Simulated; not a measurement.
# Pt: one candidate structure, part 2 of 3

Where does Pt go from the start given, iodine type (Cmce, No. 64)?

DFT r2SCAN, scalar-relativistic, plane waves, PAW.

## (3) A loose first relaxation

Input file input.yaml:

```yaml
crystal:
  lattice:
    - [2.6505953947, -1.7518407881, 0.0]
    - [2.6505953947, 1.7518407881, 0.0]
    - [0.0, 0.0, 7.1461951648]
  atoms:
    - { symbol: Pt, position: [0.85, 0.15, 0.117] }
    - { symbol: Pt, position: [0.65, 0.35, 0.617] }
    - { symbol: Pt, position: [0.15, 0.85, 0.883] }
    - { symbol: Pt, position: [0.35, 0.65, 0.383] }
basis:
  ecutwfc: 500
kpoints:
  mp_grid: { grid: [6, 6, 4] }
hamiltonian:
  xc: r2scan
scf:
  occupations: { method: gaussian, width: 0.1 }
  lower_state_search: "off"
output:
  forces: true
  stress: true
  eigenvalues: true
relax:
  adjacent_minimum: "off"
  f_tol: 0.04
  max_steps: 70
  cell: { stress_tol: 0.4 }
```

The log of the run:

```text
Warning: RAYON_NUM_THREADS=1 ignored (pool sized by the plan → 1); use --threads N
Engine: dft, x86_64-unknown-linux-gnu
Pseudopotentials: kind: paw
Pseudopotential: Pt, paw, valence charge 18, recommended cutoff 500 eV (meta_gga), Pt.paw
Functional definition: r2SCAN
  parameter k0 = 0.174
  parameter k1 = 0.065
  parameter a1 = 4.9479
  exchange = r2scan_x(k0 = k0, k1 = k1, a1 = a1)
  correlation = r2scan_c
Crystal: 4 atoms, lattice volume = 66.366 Å³
Basis set: ecut = 500 eV, 1697 PW (Γ), exchange–correlation on 96×96×216 points (64 copies of the dense FFT grid, shifted against one another)
Bands: 44, of which v1, the nominal top of the filled ones, is band 36 counted from 1 (35 counted from 0)
Symmetry: 8 space group operations
Space group: Cmce (ITA 64), of the structure as read, at distance tolerance 4.0e-5 Å
k-points: 39 of 144
Non-local potential: Pt, projectors of the file, l = 0: 3, l = 1: 2, l = 2: 2, l = 3: 1
PAW form: soft (Blöchl's): semilocal exchange-correlation on the pseudo side does not see the compensation charge
PAW frozen core: Pt, regenerated for the run's functional (the file was generated under x = pbe(κ = 0.804, μ = 0.2195149727645171), c = pbe(β = 0.06672455060314922))
PAW one-centre angular grid: Pt, 590 points (default); XC on 160 Gauss nodes
Initial density: superposition of atomic densities (neutral atoms: chi_scale 0, normalization atom), corrected by the library's trained network
Initial wavefunctions: pseudopotential atomic-orbital guess
Functional: x = r2scan, c = r2scan; τ floored in thin density (d = 2e-4 eV/Å³)
SCF iter   1: F=-50136.871306 eV  HF=-50136.863231 eV  |F-HF|=8.08e-3  |Δ(HF+E_count)|=         —  Δρ=1.42e-2  dr2=8.01e-2  dr2_τ=2.03e-1  ethr=1.77e-3  ⟨swp⟩=5.8  Hψ=6613  notcnv=0  defer=9
preconditioner: auto → Kerker (q_TF=auto, 2.766 Å⁻¹)  [metal: Δε(μ)=0.048 eV  Ē_g=9.469 eV  σ=0.100 eV  W_gap=0.26  n_scr=24 (ndim 8)  ℏωp=28.8 eV  f_vac=0.000  D(μ)=4.12/eV (n_scr^D=36)]
SCF iter   2: F=-50136.897604 eV  HF=-50136.887611 eV  |F-HF|=9.99e-3  |Δ(HF+E_count)|=   2.44e-2  Δρ=7.00e-3  dr2=1.91e-2  dr2_τ=2.31e-3  ethr=1.11e-4  ⟨swp⟩=2.2  Hψ=3018  notcnv=0  defer=66
SCF iter   3: F=-50136.902725 eV  HF=-50136.902279 eV  |F-HF|=4.47e-4  |Δ(HF+E_count)|=   1.47e-2  Δρ=1.56e-3  dr2=1.18e-3  dr2_τ=1.53e-4  ethr=2.66e-5  ⟨swp⟩=2.0  Hψ=2520  notcnv=0  defer=66
SCF iter   4: F=-50136.902922 eV  HF=-50136.902862 eV  |F-HF|=5.94e-5  |Δ(HF+E_count)|=   5.84e-4  Δρ=4.18e-4  dr2=9.03e-5  dr2_τ=9.38e-6  ethr=1.64e-6  ⟨swp⟩=2.0  Hψ=2345  notcnv=0  defer=66
SCF iter   5: F=-50136.902944 eV  HF=-50136.902937 eV  |F-HF|=6.32e-6  |Δ(HF+E_count)|=   7.50e-5  Δρ=1.10e-4  dr2=7.43e-6  dr2_τ=3.53e-7  ethr=1.25e-7  ⟨swp⟩=2.0  Hψ=2374  notcnv=0  defer=66
SCF iter   6: F=-50136.902946 eV  HF=-50136.902945 eV  |F-HF|=4.13e-7  |Δ(HF+E_count)|=   8.04e-6  Δρ=2.92e-5  dr2=2.94e-7  dr2_τ=3.89e-8  ethr=1.03e-8  ⟨swp⟩=2.0  Hψ=2413  notcnv=0  defer=66
SCF iter   7: F=-50136.902946 eV  HF=-50136.902946 eV  |F-HF|=2.57e-8  |Δ(HF+E_count)|=   4.83e-7  Δρ=7.42e-6  dr2=2.99e-8  dr2_τ=3.19e-9  ethr=1.39e-10  ⟨swp⟩=8.5  Hψ=6793  notcnv=0
SCF 1 converged in 7 iterations: F = -50136.902946 eV  dr2 = 2.99e-8
relax step   1: F+E_penalty+E_count = -50136.90294592 eV  Δ(F+E_penalty+E_count) = +0.000e0 eV  max|allowed force component| = 1.690e1 eV/Å  Δτ_max = 0.0000 Å  P = +63.807 GPa  Ω = 66.366 Å³  (7 SCF iters, dr2 threshold 1.00e-7 eV, accepted)
Crystal: 4 atoms, lattice volume = 70.133 Å³
Basis set: ecut = 500 eV, 1789 PW (Γ), exchange–correlation on 96×96×216 points (64 copies of the dense FFT grid, shifted against one another)
Initial density: handed on by an earlier stage of this run
Initial wavefunctions: those handed on with the density
iter 1 solved again at ethr=9.14e-4 eV; its pass at ethr=3.10e-3 eV (dr2=6.58e-1 eV) is discarded
SCF iter   1: F=-50143.474460 eV  HF=-50139.355084 eV  |F-HF|=4.12e0  |Δ(HF+E_count)|=         —  Δρ=4.12e-2  dr2=6.61e-1  dr2_τ=3.75e1  ethr=9.14e-4  ⟨swp⟩=1.3  Hψ=8613  notcnv=0
preconditioner: auto → Kerker (q_TF=auto, 2.740 Å⁻¹)  [metal: Δε(μ)=0.019 eV  Ē_g=8.630 eV  σ=0.100 eV  W_gap=0.10  n_scr=32 (ndim 8)  ℏωp=28.0 eV  f_vac=0.000  D(μ)=6.19/eV (n_scr^D=72)]
SCF iter   2: F=-50144.053460 eV  HF=-50144.095225 eV  |F-HF|=4.18e-2  |Δ(HF+E_count)|=    4.74e0  Δρ=2.54e-2  dr2=1.88e-1  dr2_τ=2.28e-2  ethr=9.14e-4  ⟨swp⟩=2.7  Hψ=3652  notcnv=0
SCF iter   3: F=-50144.076414 eV  HF=-50144.082760 eV  |F-HF|=6.35e-3  |Δ(HF+E_count)|=   1.25e-2  Δρ=1.20e-2  dr2=5.14e-2  dr2_τ=4.94e-3  ethr=2.61e-4  ⟨swp⟩=1.1  Hψ=2178  notcnv=0  defer=1
SCF iter   4: F=-50144.084223 eV  HF=-50144.085180 eV  |F-HF|=9.57e-4  |Δ(HF+E_count)|=   2.42e-3  Δρ=2.20e-3  dr2=4.33e-3  dr2_τ=2.85e-4  ethr=7.14e-5  ⟨swp⟩=2.4  Hψ=2837  notcnv=0  defer=1
SCF iter   5: F=-50144.085392 eV  HF=-50144.085670 eV  |F-HF|=2.77e-4  |Δ(HF+E_count)|=   4.90e-4  Δρ=9.06e-4  dr2=7.78e-4  dr2_τ=2.87e-5  ethr=6.02e-6  ⟨swp⟩=2.1  Hψ=2411  notcnv=0  defer=1
SCF iter   6: F=-50144.085623 eV  HF=-50144.085632 eV  |F-HF|=9.76e-6  |Δ(HF+E_count)|=   3.72e-5  Δρ=2.17e-4  dr2=3.71e-5  dr2_τ=2.06e-6  ethr=1.08e-6  ⟨swp⟩=2.0  Hψ=2547  notcnv=0  defer=1
SCF iter   7: F=-50144.085629 eV  HF=-50144.085631 eV  |F-HF|=2.17e-6  |Δ(HF+E_count)|=   1.71e-6  Δρ=5.86e-5  dr2=4.42e-6  dr2_τ=1.62e-7  ethr=5.15e-8  ⟨swp⟩=2.0  Hψ=2393  notcnv=0  defer=1
SCF iter   8: F=-50144.085630 eV  HF=-50144.085630 eV  |F-HF|=3.08e-7  |Δ(HF+E_count)|=   3.18e-7  Δρ=2.42e-5  dr2=5.62e-7  dr2_τ=3.63e-8  ethr=6.13e-9  ⟨swp⟩=2.0  Hψ=2386  notcnv=0  defer=1
SCF iter   9: F=-50144.085630 eV  HF=-50144.085630 eV  |F-HF|=7.73e-8  |Δ(HF+E_count)|=   4.38e-8  Δρ=1.05e-5  dr2=1.26e-7  dr2_τ=2.76e-9  ethr=5.56e-10  ⟨swp⟩=8.4  Hψ=6468  notcnv=0
SCF 2 converged in 9 iterations: F = -50144.085630 eV  dr2 = 1.26e-7
relax step   2: F+E_penalty+E_count = -50144.08563024 eV  Δ(F+E_penalty+E_count) = -7.183e0 eV  max|allowed force component| = 1.226e0 eV/Å  Δτ_max = 0.1950 Å  P = +3.914 GPa  Ω = 70.133 Å³  energy of the carried Pulay correction = -1.784e-3 eV  (9 SCF iters, dr2 threshold 4.00e-7 eV, accepted)
Crystal: 4 atoms, lattice volume = 67.183 Å³
Basis set: ecut = 500 eV, 1721 PW (Γ), exchange–correlation on 96×96×216 points (64 copies of the dense FFT grid, shifted against one another)
iter 1 solved again at ethr=6.16e-5 eV; its pass at ethr=3.10e-3 eV (dr2=4.44e-2 eV) is discarded
SCF iter   1: F=-50144.855659 eV  HF=-50144.158481 eV  |F-HF|=6.97e-1  |Δ(HF+E_count)|=         —  Δρ=1.01e-2  dr2=4.40e-2  dr2_τ=1.43e0  ethr=6.16e-5  ⟨swp⟩=1.7  Hψ=8760  notcnv=0
preconditioner: auto → Kerker (q_TF=auto, 2.760 Å⁻¹)  [metal: Δε(μ)=0.020 eV  Ē_g=8.910 eV  σ=0.100 eV  W_gap=0.11  n_scr=32 (ndim 8)  ℏωp=28.7 eV  f_vac=0.000  D(μ)=6.01/eV (n_scr^D=68)]
SCF iter   2: F=-50144.893863 eV  HF=-50144.891698 eV  |F-HF|=2.16e-3  |Δ(HF+E_count)|=   7.33e-1  Δρ=5.03e-3  dr2=6.11e-3  dr2_τ=1.08e-3  ethr=6.11e-5  ⟨swp⟩=2.0  Hψ=3572  notcnv=0
SCF iter   3: F=-50144.894559 eV  HF=-50144.894215 eV  |F-HF|=3.44e-4  |Δ(HF+E_count)|=   2.52e-3  Δρ=2.26e-3  dr2=1.58e-3  dr2_τ=2.07e-4  ethr=8.48e-6  ⟨swp⟩=1.8  Hψ=2470  notcnv=0
SCF iter   4: F=-50144.894819 eV  HF=-50144.894793 eV  |F-HF|=2.60e-5  |Δ(HF+E_count)|=   5.78e-4  Δρ=3.32e-4  dr2=3.96e-5  dr2_τ=3.55e-6  ethr=2.19e-6  ⟨swp⟩=2.0  Hψ=2618  notcnv=0
SCF iter   5: F=-50144.894826 eV  HF=-50144.894826 eV  |F-HF|=8.71e-8  |Δ(HF+E_count)|=   3.31e-5  Δρ=1.01e-4  dr2=7.69e-6  dr2_τ=7.06e-7  ethr=5.50e-8  ⟨swp⟩=2.1  Hψ=2518  notcnv=0
SCF iter   6: F=-50144.894829 eV  HF=-50144.894829 eV  |F-HF|=2.98e-7  |Δ(HF+E_count)|=   2.55e-6  Δρ=4.28e-5  dr2=1.35e-6  dr2_τ=6.01e-8  ethr=1.07e-8  ⟨swp⟩=2.0  Hψ=2438  notcnv=0
SCF iter   7: F=-50144.894829 eV  HF=-50144.894829 eV  |F-HF|=5.65e-8  |Δ(HF+E_count)|=   1.59e-7  Δρ=1.86e-5  dr2=2.26e-7  dr2_τ=1.11e-8  ethr=5.56e-10  ⟨swp⟩=5.8  Hψ=6579  notcnv=0
SCF 3 converged in 7 iterations: F = -50144.894829 eV  dr2 = 2.26e-7
relax step   3: F+E_penalty+E_count = -50144.89482909 eV  Δ(F+E_penalty+E_count) = -8.092e-1 eV  max|allowed force component| = 1.151e0 eV/Å  Δτ_max = 0.0327 Å  P = +3.205 GPa  Ω = 67.183 Å³  energy of the carried Pulay correction = -3.958e-4 eV  (7 SCF iters, dr2 threshold 4.00e-7 eV, accepted)
[... from here on, the SCF cycles and remarks between the steps are left out ...]
relax step   4: F+E_penalty+E_count = -50145.83578625 eV  Δ(F+E_penalty+E_count) = -9.410e-1 eV  max|allowed force component| = 9.161e-1 eV/Å  Δτ_max = 0.0672 Å  P = -0.125 GPa  Ω = 64.877 Å³  energy of the carried Pulay correction = +7.332e-4 eV  (7 SCF iters, dr2 threshold 4.00e-7 eV, accepted)
relax step   5: F+E_penalty+E_count = -50146.59798765 eV  Δ(F+E_penalty+E_count) = -7.622e-1 eV  max|allowed force component| = 7.149e-1 eV/Å  Δτ_max = 0.0680 Å  P = +1.892 GPa  Ω = 62.236 Å³  energy of the carried Pulay correction = +2.076e-3 eV  (6 SCF iters, dr2 threshold 4.00e-7 eV, accepted)
relax step   6: F+E_penalty+E_count = -50147.05861858 eV  Δ(F+E_penalty+E_count) = -4.606e-1 eV  max|allowed force component| = 4.874e-1 eV/Å  Δτ_max = 0.0581 Å  P = +4.346 GPa  Ω = 60.529 Å³  energy of the carried Pulay correction = +2.974e-3 eV  (7 SCF iters, dr2 threshold 4.00e-7 eV, accepted)
relax step   7: F+E_penalty+E_count = -50147.25871672 eV  Δ(F+E_penalty+E_count) = -2.001e-1 eV  max|allowed force component| = 1.730e-2 eV/Å  Δτ_max = 0.0347 Å  P = +1.083 GPa  Ω = 60.813 Å³  energy of the carried Pulay correction = +2.823e-3 eV  (9 SCF iters, dr2 threshold 4.00e-7 eV, accepted)
relax step   8: F+E_penalty+E_count = -50147.27289379 eV  Δ(F+E_penalty+E_count) = -1.418e-2 eV  max|allowed force component| = 9.221e-4 eV/Å  Δτ_max = 0.0013 Å  P = +0.025 GPa  Ω = 61.013 Å³  energy of the carried Pulay correction = +2.717e-3 eV  (6 SCF iters, dr2 threshold 4.00e-7 eV, accepted)
relax step   9: F+E_penalty+E_count = -50147.27322685 eV  Δ(F+E_penalty+E_count) = -3.331e-4 eV  max|allowed force component| = 7.202e-4 eV/Å  Δτ_max = 0.0001 Å  P = +0.638 GPa  Ω = 60.877 Å³  energy of the carried Pulay correction = +2.789e-3 eV  (4 SCF iters, dr2 threshold 4.00e-7 eV, accepted)
relax step  10: F+E_penalty+E_count = -50147.27481955 eV  Δ(F+E_penalty+E_count) = -1.593e-3 eV  max|allowed force component| = 8.666e-4 eV/Å  Δτ_max = 0.0001 Å  P = +0.018 GPa  Ω = 61.010 Å³  energy of the carried Pulay correction = +2.719e-3 eV  (4 SCF iters, dr2 threshold 4.00e-7 eV, accepted)
Basis set: ecut = 500 eV, 1521 PW (Γ), exchange–correlation on 96×96×240 points (64 copies of the dense FFT grid, shifted against one another)
Initial wavefunctions: pseudopotential atomic-orbital guess (no wavefunctions were taken with the density)
iter 1 solved again at ethr=6.59e-8 eV; its pass at ethr=3.10e-3 eV (dr2=4.74e-5 eV) is discarded
SCF iter   1: F=-50147.277269 eV  HF=-50147.276213 eV  |F-HF|=1.06e-3  |Δ(HF+E_count)|=         —  Δρ=8.89e-4  dr2=3.22e-5  dr2_τ=3.19e-4  ethr=6.59e-8  ⟨swp⟩=3.4  Hψ=10406  notcnv=0
preconditioner: auto → Kerker (q_TF=auto, 2.805 Å⁻¹)  [metal: Δε(μ)=0.020 eV  Ē_g=9.664 eV  σ=0.100 eV  W_gap=0.11  n_scr=26 (ndim 8)  ℏωp=30.1 eV  f_vac=0.000  D(μ)=8.09/eV (n_scr^D=112)]
SCF iter   2: F=-50147.277284 eV  HF=-50147.276927 eV  |F-HF|=3.57e-4  |Δ(HF+E_count)|=   7.14e-4  Δρ=4.48e-4  dr2=7.53e-6  dr2_τ=5.44e-5  ethr=4.47e-8  ⟨swp⟩=2.0  Hψ=2621  notcnv=0
SCF iter   3: F=-50147.277277 eV  HF=-50147.277275 eV  |F-HF|=1.69e-6  |Δ(HF+E_count)|=   3.48e-4  Δρ=4.59e-5  dr2=2.59e-7  dr2_τ=3.18e-7  ethr=1.05e-8  ⟨swp⟩=2.6  Hψ=3165  notcnv=0
SCF iter   4: F=-50147.277283 eV  HF=-50147.277283 eV  |F-HF|=1.92e-8  |Δ(HF+E_count)|=   7.83e-6  Δρ=3.94e-6  dr2=3.67e-9  dr2_τ=5.22e-9  ethr=3.60e-10  ⟨swp⟩=2.2  Hψ=2841  notcnv=0
SCF iter   5: F=-50147.277283 eV  HF=-50147.277283 eV  |F-HF|=1.35e-9  |Δ(HF+E_count)|=   1.93e-8  Δρ=1.49e-6  dr2=5.55e-10  dr2_τ=1.26e-10  ethr=3.56e-12  ⟨swp⟩=4.2  Hψ=5573  notcnv=0
SCF 11 converged in 5 iterations: F = -50147.277283 eV  dr2 = 5.55e-10
relax step  11: F+E_penalty+E_count = -50147.27728273 eV  Δ(F+E_penalty+E_count) = -2.463e-3 eV  max|allowed force component| = 8.659e-4 eV/Å  Δτ_max = 0.0000 Å  P = +0.009 GPa  Ω = 61.010 Å³  stress off target by 2.65e-1 GPa  SCF on the basis re-selected at this cell (its energy is not comparable with the rows above)  (5 SCF iters)
basis re-selected at this cell: Δ(F+E_penalty+E_count) = -2.463e-3 eV, ΔP = -0.009 GPa vs the last step (what re-selecting the basis moved, of the pressure what is left beyond the Pulay correction that the steps carried, after the strain that the cell walked since its last selection, with what the two solves' SCF thresholds leave and, on support functions, any second-order correction that the steps lacked; it is no measure of the basis error at this ecutwfc). The dense FFT grid was sized anew with the basis: this SCF ran on 24×24×60 points, the steps before it on 24×24×54, so part of this shift can come from that change (see relax.cell in the input reference). This SCF's stress stands 2.65e-1 GPa from its target on what of the cell is left free (relax.cell.stress_tol is 4.00e-1 GPa) and its largest allowed force component is 8.66e-4 eV/Å (relax.f_tol is 4.00e-2 eV/Å): within both
SCF converged after 5 iterations
Free energy (F): -50147.277283 eV
Harris-Foulkes:  -50147.277283 eV  (|F-HF|=1.35e-9)
Internal energy: -50147.236878 eV  (E = F + TS)
E sigma→0 (E₀):  -50147.257080 eV
Entropy (-TS):   -0.040405 eV (-10.101 meV/atom)
Fermi energy:    22.771902 eV
--- Per-component energies (eV) ---
  E_band       = -610.559410
  E_kinetic    = 2551.505019
  E_local      = -5921.345836  (includes V_loc(G=0)·N_el)
  E_nonlocal   = 807.785658
  E_hartree    = 2203.250307
  E_xc         = -1000.953750
  E_vxc        = -1350.839412  (∫ρ·V_xc dr)
  E_paw        = -37919.363403  (= ΣΔE_a)
  E_vpaw       = -1190.451426  (= ΣTr[D̂ρ^β])
  E_aug_tail   = 0.000622  (compensation charges beyond the density's cutoff)
  E_vtau       = 86.285843  (kinetic-family band-sum trace: ∫τ·v_τ [+ j·A + Jᵃ·Aᵃ] dr)
  E_ewald      = -10867.189517
  E_core_change = -0.925978  (= ΣΔE_core)
  E_smearing   = -0.040405  (= −TS)
  E_closure    = 0.000000  (closes the sum)
  Σ components = -50147.277283   (vs F -50147.277283, Δ=0.00e0)
--- Forces (eV/Å), atoms counted from 1 ---
  atom   1  Pt    -0.00000000     0.00051540     0.00086591
  atom   2  Pt     0.00000000    -0.00051540     0.00086591
  atom   3  Pt     0.00000000    -0.00051540    -0.00086591
  atom   4  Pt    -0.00000000     0.00051540    -0.00086591
  max |Σ_I F_I| component: 2.54e-21 eV/Å
--- Stress (GPa, compression-positive) ---
       -0.265219       0.000000       0.000000
        0.000000       0.243809      -0.000000
        0.000000      -0.000000       0.048530
  P = ⅓ Tr σ = 0.0090 GPa (0.090 kbar)
--- Band table (eV; the first three rows and the last of 39) ---
  k-point 0: bands = ["-77.7518", "-77.7287", "-77.7287", "-77.7055", "-31.6091", "-31.3845", "-31.3844", "-31.3070", "-31.2904", "-31.2146", "-31.2146", "-31.2058", "-31.2058", "-31.1489", "-31.1214", "-31.1206", "12.4350", "15.2338", "15.2340", "15.5890", "16.0417", "17.2785", "17.2789", "18.8407", "18.8861", "19.0395", "19.6181", "19.6187", "20.6255", "20.6259", "20.6688", "20.6692", "20.9252", "21.1612", "21.8835", "21.8838", "22.7247", "23.2012", "23.3338", "24.6110", "31.8074", "34.8653", "34.9466", "38.1690"]
  k-point 1: bands = ["-77.7501", "-77.7375", "-77.7198", "-77.7073", "-31.5924", "-31.4717", "-31.3000", "-31.2956", "-31.2840", "-31.2501", "-31.2383", "-31.1791", "-31.1733", "-31.1672", "-31.1285", "-31.1271", "12.6491", "14.2111", "15.6682", "15.8337", "16.1278", "16.7761", "17.8271", "18.7051", "19.0011", "19.1470", "19.8832", "19.8932", "19.9822", "20.1680", "20.7866", "21.2005", "21.4720", "21.4818", "21.5879", "22.1934", "22.6563", "22.9423", "23.0550", "23.5822", "33.1653", "35.3515", "35.4499", "38.4971"]
  k-point 2: bands = ["-77.7451", "-77.7451", "-77.7123", "-77.7123", "-31.5444", "-31.5444", "-31.2800", "-31.2800", "-31.2657", "-31.2657", "-31.2190", "-31.2190", "-31.1488", "-31.1488", "-31.1456", "-31.1456", "13.2695", "13.2695", "15.8389", "15.8389", "16.3797", "16.3797", "18.3366", "18.3366", "19.3417", "19.3417", "19.4656", "19.4656", "20.3856", "20.3856", "21.3486", "21.3486", "21.7000", "21.7000", "22.2888", "22.2888", "22.3542", "22.3542", "22.4683", "22.4683", "36.0621", "36.0621", "36.6697", "36.6697"]
  k-point 38: bands = ["-77.7042", "-77.7042", "-77.7026", "-77.7026", "-31.5498", "-31.5498", "-31.5458", "-31.5458", "-31.3579", "-31.3579", "-31.3559", "-31.3559", "-31.3380", "-31.3380", "-31.3241", "-31.3241", "16.1835", "16.1835", "16.1946", "16.1946", "16.5608", "16.5608", "16.5797", "16.5797", "20.6009", "20.6009", "20.7026", "20.7026", "21.8180", "21.8180", "21.8316", "21.8316", "23.3453", "23.3453", "23.3826", "23.3826", "27.7438", "27.7438", "27.9661", "27.9661", "30.9595", "30.9595", "31.0564", "31.0564"]
--- Relaxed structure (10 steps of the walk, 10 accepted, 1 SCFs on fresh bases) ---
  F+E_penalty+E_count = -50147.27728273 eV   max|allowed force component| = 8.659e-4 eV/Å   (the final SCF, on the basis selected at the relaxed cell)
  cell:  # Å, volume = 61.0102 Å³
    - [1.973568621650463, -1.9476890911783469, 0.0]
    - [1.973568621650463, 1.9476890911783469, 0.0]
    - [0.0, 0.0, 7.935980040448781]
  atoms:
    - { symbol: Pt, position: [0.7500339474894215, 0.24996605251057818, 0.12499599075246781] }
    - { symbol: Pt, position: [0.7499660525105784, 0.25003394748942154, 0.6249959907524677] }
    - { symbol: Pt, position: [0.24996605251057818, 0.7500339474894215, 0.8750040092475322] }
    - { symbol: Pt, position: [0.2500339474894216, 0.7499660525105782, 0.37500400924753213] }
```

Run time: 93 s. Hardware: 1 thread of an x86-64 CPU, shared host; peak memory 0.61 GiB.

Step by step:

```
step  E - E(step 1) (eV/cell)  largest force component (eV/Å)  pressure (GPa)  volume (Å³)
   1                   0.0000                         16.9036           63.81        66.37
   2                  -7.1827                          1.2258            3.91        70.13
   3                  -7.9919                          1.1511            3.20        67.18
   4                  -8.9328                          0.9161           -0.12        64.88
   5                  -9.6950                          0.7149            1.89        62.24
   6                 -10.1557                          0.4874            4.35        60.53
   7                 -10.3558                          0.0173            1.08        60.81
   8                 -10.3699                          0.0009            0.03        61.01
   9                 -10.3703                          0.0007            0.64        60.88
  10                 -10.3719                          0.0009            0.02        61.01
  11                 -10.3743                          0.0009            0.01        61.01
```

Step 1 is the start. Step 11 repeats the geometry before it on a plane-wave basis chosen anew for that cell, so its energy need not be comparable with the rows above.

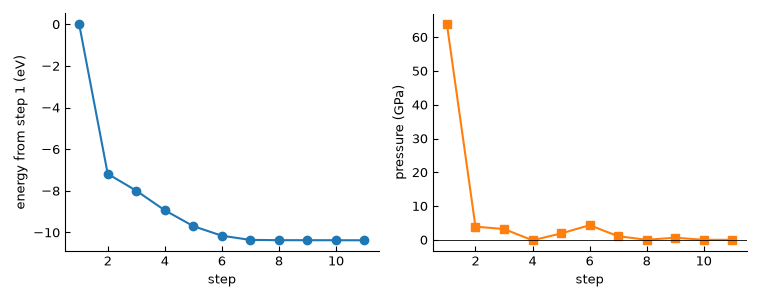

Energy and pressure along the relaxation.

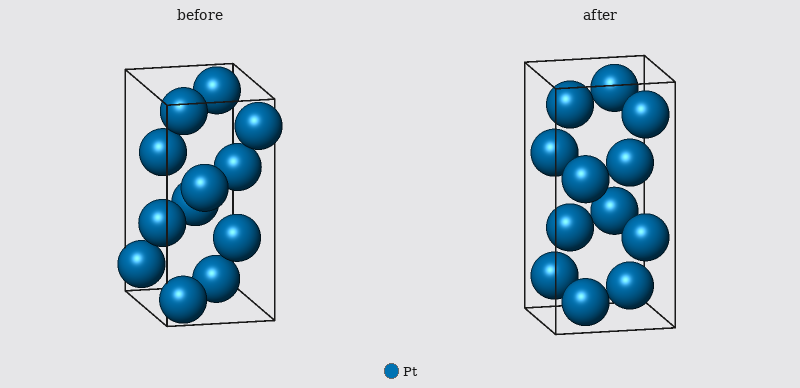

The structure before (left) and after (right) the relaxation, drawn at the same scale.

Lengths and angles in the start's conventional setting:

|  | before | after | change |
| --- | --- | --- | --- |
| a (Å) | 5.301 | 3.947 | -25.5 % |
| b (Å) | 3.504 | 3.895 | +11.2 % |
| c (Å) | 7.146 | 7.936 | +11.1 % |
| volume (Å³/atom) | 16.59 | 15.25 | -8.1 % |
| shortest distance (Å) | 1.975 | 2.773 | +40.4 % |
| space group (0.01 Å) | Cmce | Fmmm | changed |

(Part 2 of 3 ends here.)
